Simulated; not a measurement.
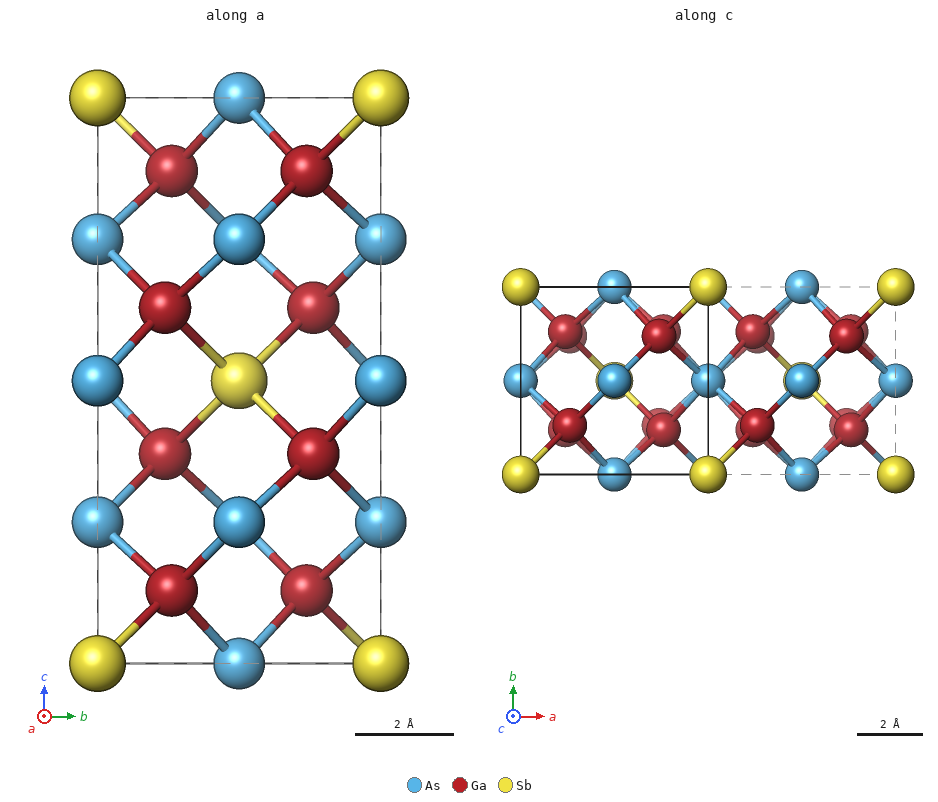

Drawn in the ball-and-stick manner and seen along the a axis and along the c axis. A 2×1×1 array of cells is drawn; the conventional unit cell has the solid edges.

Ga4SbAs3, space group I-42m (No. 121), a = 5.79 Å, b = 5.79 Å, c = 11.56 Å, α = 90.00°, β = 90.00°, γ = 90.00°.

Computational set-up: unnamed code, difference of finished runs, DFT, PBE with spin-orbit coupling, plane waves, PAW, a basis cut at 420 eV.

Question: What is the band gap, if any?

Answer: A semiconductor at this level, with a gap of 0.06 eV.

The structure was taken from a structure type filled with these elements by a generator (whether the compound takes this form wasn't checked). Earlier steps of the study, as a rule a relaxation of our own, may have changed the cell and positions, so they can lie some per cent off the listed ones. The program was used for an electronic-structure calculation on it.
